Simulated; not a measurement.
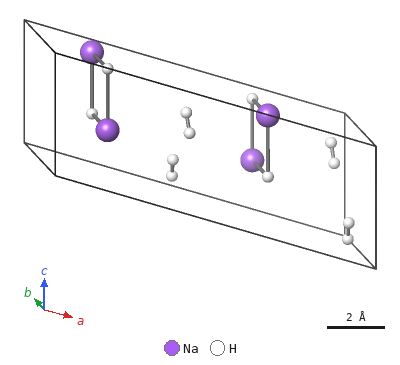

This is the input geometry for a relaxation of solid NaH3 (a generated structure, set up in Cc). A ball-and-stick model of the conventional cell (2 times the calculation's cell), seen slightly off an axis. Lengths and directions refer to the drawn axes.

Method: DFT PBE, scalar-relativistic, plane waves, PAW.

Input file:
```yaml
crystal:
  lattice:
    - [6.0264280873, -2.2706735616, 1.5605217675]
    - [6.0264280873, 2.2706735616, 1.5605217675]
    - [-2.5463447004, 0.0, 3.7287769259]
  atoms:
    - { symbol: Na, position: [0.4369250416, -0.0628367964, -0.0543204353] }
    - { symbol: Na, position: [-0.0628367964, 0.4369250416, 0.4456795647] }
    - { symbol: H, position: [0.7198664582, 0.1521497247, 0.2691849888] }
    - { symbol: H, position: [-0.0623190987, 0.4369664885, -0.0534815374] }
    - { symbol: H, position: [1.2228270389, 0.6564211433, 0.622235714] }
    - { symbol: H, position: [0.1521497247, 0.7198664582, 0.7691849888] }
    - { symbol: H, position: [0.6564211433, 1.2228270389, 1.122235714] }
    - { symbol: H, position: [0.4369664885, -0.0623190987, 0.4465184626] }
basis:
  ecutwfc: 420
kpoints:
  mp_grid: { grid: [6, 6, 6] }
hamiltonian:
  xc: pbe
scf:
  occupations: { method: gaussian, width: 0.02 }
output:
  forces: true
  stress: true
  eigenvalues: true
relax:
  adjacent_minimum: "off"
  f_tol: 0.01
  max_steps: 30
  cell: { stress_tol: 0.1, fix: [volume] }
```

Command:
```bash
dft run input.yaml --threads 1 --pin off --max-ram 2560MiB --backend cpu --events-out ev --progress --plain --runs-dir out
```

Q: What does the optimiser find from here?

A: The largest moves relative to the cell, 0.009 Å, are those of H3, H5, H6 and H7. H6 goes along [−2 3 −1]. Largest moves by element: H 0.009 Å, Na 0.005 Å. The drawn cell changes at constant volume: a 12.450 → 12.294 Å (−1.3 %), b 4.541 → 4.576 Å (+0.8 %), c 4.515 → 4.547 Å (+0.7 %), β 109.8° → 110.1°. Near-neighbour distances that change, for instance: Na1–Na2 3.203 → 3.227 Å, Na1–H8 2.255 → 2.273 Å, Na1–H4 2.273 → 2.288 Å, H3–H7 0.745 → 0.753 Å. The space group (tolerance 0.01 Å) goes from Cc (No. 9) to C2/c (No. 15). The energy falls by 4.4 meV per cell of the calculation in 4 accepted moves (5 points after the start). The largest force component goes from 0.19 to 0.0062 eV/Å. Pressure: 0.49 GPa at the start and 0.11 GPa at the end. The SCF was repeated once at an unchanged geometry on a basis and grid sized afresh for the cell, which shifted the energy by 0.1 meV per cell of the calculation at most.

Step by step:

```
step  E − E(0), meV/atom  largest force component, eV/Å  pressure, GPa                      note
   0                0.00                         0.1913           0.49                          
   1               -0.44                         0.0135           0.24                          
   2               -0.46                         0.0485           0.10                          
   3               -0.54                         0.0207           0.11                          
   4               -0.55                         0.0066           0.11                          
   5               -0.56                         0.0062           0.11  same geometry, new basis
```

Final geometry:

```
Na H
1.0
     5.96006   -2.28795    1.50412
     5.96006    2.28795    1.50412
    -2.56059    0.00000    3.75730
Na H
2 6
Direct
  0.43723 0.93778 0.94592
  0.93778 0.43723 0.44592
  0.72031 0.15042 0.26873
  0.93722 0.43785 0.94594
  0.22451 0.65469 0.62303
  0.15042 0.72031 0.76873
  0.65469 0.22451 0.12303
  0.43785 0.93722 0.44594
```

After the run, drawn alike:

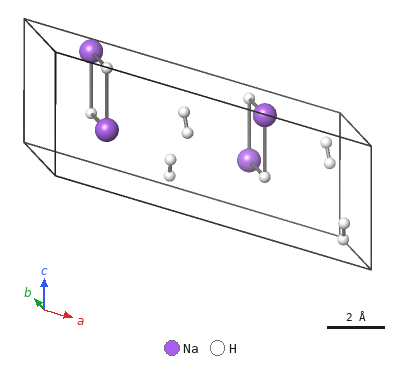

The PBE fixed-volume relaxation behind this (8 atoms in its input) needed 88 s of wall time on one thread of Intel Xeon Platinum 8259CL (Skylake/Cascade Lake), with a peak memory of 0.5 GiB. The host was shared, and the program was a development build.
